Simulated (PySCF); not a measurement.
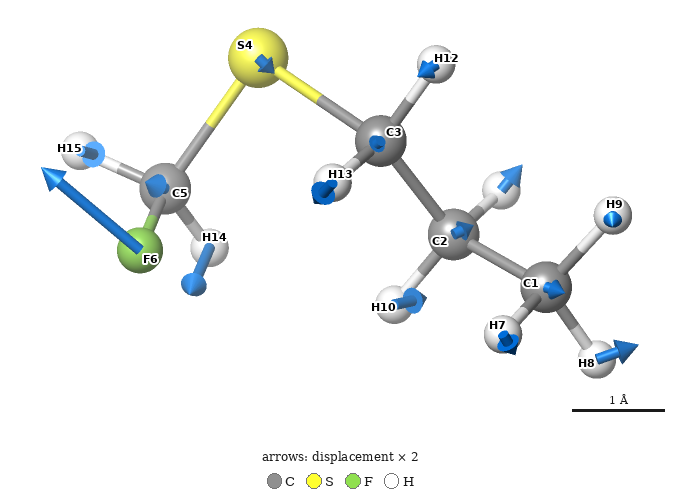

A relaxation of C$_{4}$H$_{9}$FS. The starting structure is drawn; blue arrows show the displacements, magnified 2 times. The two geometries are superimposed by the best rigid fit.

A ball-and-stick model, seen at a tilt.

The start comes from MMFF94s. Its atoms were then displaced at random by about 0.03 Å.

Theory: PBE0-D3(BJ)/def2-SVP geometry optimisation, gas phase in PySCF. 

> Describe the change and its energy.

After 12 geometry steps the energy has fallen by 67.7 kJ/mol. The atom that moves furthest after the best rigid fit is the F atom (0.71 Å). By element the largest moves are F 0.71 Å, H 0.56 Å, C 0.17 Å, S 0.13 Å. Some distances before and after: C–S 1.970 → 1.818 Å, C–C 1.427 → 1.522 Å, C–H 1.165 → 1.102 Å, C–H 1.054 → 1.103 Å. Bond angles that change, for instance: H–C–H 102.1° → 107.4°, H–C–H 103.1° → 107.6°, C–C–H 106.8° → 110.3°. Among other motions, groups turn about C–S by about 25°.

Time and hardware: the PBE0-D3(BJ)/def2-SVP geometry optimisation behind this (15 atoms in its input) took 86 s of wall time on one thread of Arm Neoverse V1, with a peak memory of 0.5 GiB. The host was shared, so the time is rough.
